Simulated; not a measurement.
# Trends of the screened interaction in 1H sheet with S

How do U, J and the bare interaction change with metal and anion across 1H sheet with S, for one kind of target window (d + anion p)?

Gaps and energies not marked as measured are computed: unnamed code, constrained RPA on non-magnetic parents, plane waves, PAW.

In doubt: RPA on norm-conserving files with a d shell is listed as unsure (in some of the runs), so the values of those runs are not to be relied on.

## (1) Method

The program's search for lower electronic states was switched off, so nothing shows that the parent states are the lowest. For each crystal the target bands are projected on local orbitals, and the static interaction is screened in the RPA by all transitions but those within the target. U, U′ and J are Kanamori means over the shell.

The input for TiS2 (1H sheet):

```yaml
crystal:
  lattice:
    - [-2.89430591, 1.6710283, 0.0]
    - [0.0, -3.34205659, 0.0]
    - [0.0, 0.0, 30.0017365]
  atoms:
    - { symbol: Ti, position: [0.0, 0.0, 0.3131624804] }
    - { symbol: S, position: [0.3333333333, 0.6666666667, 0.363427911] }
    - { symbol: S, position: [0.3333333333, 0.6666666667, 0.2628970498] }
  periodic: [true, true, false]
kpoints:
  mp_grid: { grid: [12, 12, 1] }
hamiltonian:
  xc: pbe
scf:
  occupations: { method: gaussian, width: 0.08 }
  n_extra_bands: 19
  max_iter: 150
  lower_state_search: "off"
output:
  crpa:
    kmesh: [6, 6, 1]
    target_bands: [v6, c5]
    projections: [{ species: Ti, l: d, shell: 3 }, { species: S, l: p, shell: 3 }]
  local_orbitals:
    kmesh: [12, 12, 1]
    orbitals: [{ species: Ti, l: d, shell: 3 }, { species: S, l: p, shell: 3 }]
    window: { bands: [v6, c5] }
    seedname: lo
```

## (2) The series

```tsv
crystal	shell	start	response mesh	electrons in window	width W (eV)	bare V (eV)	U (eV)	J (eV)	U/V	U/W	time
TiS2 (1H sheet)	Ti d	PBE	6×6×1	12.0	8.78	16.67	9.31	0.46	0.56	1.1	6.8 min
VS2 (1H sheet)	V d	PBE	6×6×1	13.0	9.41	18.11	9.23	0.50	0.51	1.0	6.6 min
MnS2 (1H sheet)	Mn d	LDA	6×6×1	15.0	10.20	20.57	8.45	0.57	0.41	0.8	10 min
ZrS2 (1H sheet)	Zr d	PBE	6×6×1	12.0	9.48	11.48	6.69	0.33	0.58	0.7	8.7 min
MoS2 (1H sheet)	Mo d	PBEsol	6×6×1	14.0	11.08	13.30	6.73	0.38	0.51	0.6	5.5 min
TcS2 (1H sheet)	Tc d	PBEsol	6×6×1	15.0	10.10	14.29	6.69	0.40	0.47	0.7	4.9 min
WS2 (1H sheet)	W d	LDA	6×6×1	14.0	12.57	12.07	6.01	0.35	0.50	0.5	2.4 min
ReS2 (1H sheet)	Re d	LDA	6×6×1	15.0	12.40	12.89	5.73	0.37	0.44	0.5	5.6 min
```

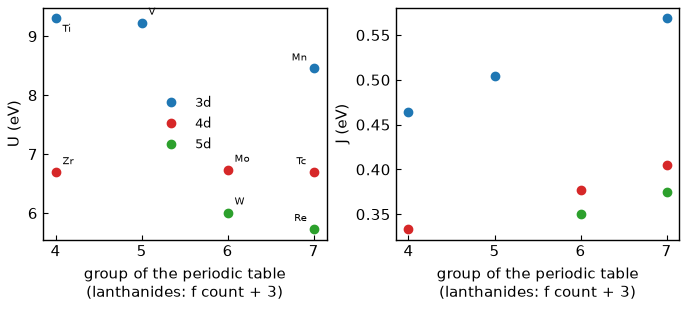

U and J by metal.

## (3) Results

```json
{"TiS2 (1H sheet)": "U 9.31 eV, J 0.46 eV", "VS2 (1H sheet)": "U 9.23 eV, J 0.50 eV", "MnS2 (1H sheet)": "U 8.45 eV, J 0.57 eV", "ZrS2 (1H sheet)": "U 6.69 eV, J 0.33 eV", "MoS2 (1H sheet)": "U 6.73 eV, J 0.38 eV", "TcS2 (1H sheet)": "U 6.69 eV, J 0.40 eV", "WS2 (1H sheet)": "U 6.01 eV, J 0.35 eV", "ReS2 (1H sheet)": "U 5.73 eV, J 0.37 eV"}
```

**Reading.** U runs from 5.73 eV (ReS2 (1H sheet)) to 9.31 eV (TiS2 (1H sheet)), and the share of the bare interaction that survives from 41 to 58 %. By row, the means over the first table are V 18.4 and J 0.51 eV (3d, 3 crystals), V 13.0 and J 0.37 eV (4d, 3 crystals) and V 12.5 and J 0.36 eV (5d, 2 crystals). The rows hold different fillings, which move V as well. Still, both heavier rows lie under 3d, whose shell is the most compact. Along the 3d row with S the bare V rises as the shell contracts, and U falls, since screening grows faster. Along the 4d row with S the bare V rises as the shell contracts, and U does not follow V: screening varies with filling and with the bands left outside the window. J keeps 78 % of its bare value on average, far more than U does. The parent state is non-magnetic and the interaction static (zero frequency); U depends on the window and the orbitals, so it belongs to this model alone. Cells that were relaxed were relaxed without spin, which shrinks those whose real ions carry large moments. Spin-orbit coupling, which is strong for atoms this heavy, is left out.

Wall times in the study that this comes from, which may hold more runs than are used here (3 atoms), on shared hosts:

| run | level | formula | k-mesh | cutoff | screening k-mesh | empty bands | hardware | runs | wall time |
| --- | --- | --- | --- | --- | --- | --- | --- | --- | --- |
| cell relaxation | LDA | WS2 | 9×9×1 | 420 eV | – | – | 8 threads of Arm Neoverse V2 | 1 | 4.4 s |
| SCF and bands | LDA | WS2 | 12×12×1 | 420 eV | – | – | 8 threads of Arm Neoverse V2 | 1 | 6 s |
| SCF and constrained RPA | LDA | WS2 | 12×12×1 | 420 eV to 952.4 eV | 3×3×1 to 9×9×1 | – | 8 threads of Arm Neoverse V2 | 4 | 21 s to 9.5 min each |
| SCF and constrained RPA (altered settings) | LDA | WS2 | 12×12×1 | 420 eV | 6×6×1 | 26 to 52 | 8 threads of Arm Neoverse V2 | 2 | 13 to 24 s each |
| SCF and constrained RPA (altered settings) | LDA, spin-polarised | WS2 | 12×12×1 | 420 eV | 6×6×1 | – | 8 threads of Arm Neoverse V2 | 1 | 4.4 min |
| SCF and constrained RPA | PBEsol | WS2; TcS2 | 9×9×1 to 12×12×1 | 420 eV to 1142.9 eV | 3×3×1 to 6×6×1 | – | 8 threads of Arm Neoverse V2 | 6 | 40 s to 14 min each |
| cell relaxation | LDA | MnS2; ReS2 | 9×9×1 | 420 eV | – | – | 4 threads of Arm Neoverse V1 | 2 | 11 to 17 s each |
| SCF and bands | LDA | MnS2; ReS2 | 12×12×1 | 420 eV | – | – | 4 threads of Arm Neoverse V1 | 2 | 13 to 16 s each |
| SCF and constrained RPA | LDA | MnS2; ReS2; ZrS2 | 12×12×1 | 420 eV to 560 eV | 6×6×1 to 9×9×1 | – | 4 threads of Arm Neoverse V1 | 10 | 2.8 to 23 min each |
| SCF and constrained RPA (altered settings) | LDA | MnS2; ReS2 | 12×12×1 | 420 eV | 6×6×1 | 28 | 4 threads of Arm Neoverse V1 | 2 | 27 to 33 s each |
| cell relaxation | PBE | VS2 | 9×9×1 | 420 eV | – | – | 4 threads of Arm Neoverse V2 | 1 | 7.8 s |
| SCF and bands | PBE | VS2 | 12×12×1 | 420 eV | – | – | 4 threads of Arm Neoverse V2 | 1 | 11 s |
| SCF and constrained RPA | PBE | VS2 | 12×12×1 | 420 eV | 3×3×1 to 9×9×1 | – | 4 threads of Arm Neoverse V2 | 7 | 24 s to 6.6 min each |
| SCF and constrained RPA (altered settings) | PBE | VS2 | 12×12×1 | 420 eV | 1×1×1 to 6×6×1 | various | 4 threads of Arm Neoverse V2 | 2 | 10 to 11 s each |
| cell relaxation | PBEsol | MoS2 | 9×9×1 | 420 eV | – | – | 4 threads of Arm Neoverse V1 | 1 | 8.7 s |
| SCF and bands | PBEsol | MoS2; TcS2 | 12×12×1 | 420 eV to 500 eV | – | – | 4 threads of Arm Neoverse V1 | 2 | 14 to 22 s each |
| SCF and constrained RPA | PBEsol | MoS2; TcS2 | 12×12×1 | 420 eV to 1088.5 eV | 3×3×1 to 9×9×1 | – | 4 threads of Arm Neoverse V1 | 12 | 30 s to 9.4 min each |
| cell relaxation | PBE | TiS2; ZrS2 | 9×9×1 | 420 eV | – | – | 4 threads of Arm Neoverse V1 | 2 | 7.6 to 12 s each |
| SCF and bands | PBE | TiS2; ZrS2 | 12×12×1 | 420 eV | – | – | 4 threads of Arm Neoverse V1 | 2 | 15 to 17 s each |
| SCF and constrained RPA | PBE | TiS2; ZrS2 | 12×12×1 | 420 eV to 1155 eV | 3×3×1 to 9×9×1 | – | 4 threads of Arm Neoverse V1 | 13 | 42 s to 10 min each |
| SCF and constrained RPA (altered settings) | PBE | TiS2; ZrS2 | 12×12×1 | 420 eV | 6×6×1 | 24 to 48 | 4 threads of Arm Neoverse V1 | 2 | 44 to 53 s each |
| cell relaxation | PBEsol | TcS2 | 9×9×1 | 500 eV | – | – | 8 threads of Arm Neoverse V2 | 1 | 7.1 s |
| SCF and bands | PBEsol | TcS2 | 9×9×1 | 500 eV | – | – | 8 threads of Arm Neoverse V2 | 1 | 9.5 s |
| SCF and constrained RPA (altered settings) | PBEsol | TcS2 | 9×9×1 | 500 eV | 6×6×1 | 28 | 8 threads of Arm Neoverse V2 | 1 | 21 s |
| SCF and constrained RPA (altered settings) | PBEsol | TcS2 | 12×12×1 | 500 eV | 6×6×1 | 28 | 4 threads of Arm Neoverse V1 | 1 | 43 s |

[Logs are printed without paths, hosts, clocks, repeated set-up lines and the standing remarks that a program may print on its own settings, such as how far it seeks lower states.]

[Hosts, paths, dates, database ids (printed as entryN), source tags and the programs' standing remarks are cut or masked in the printed files.]
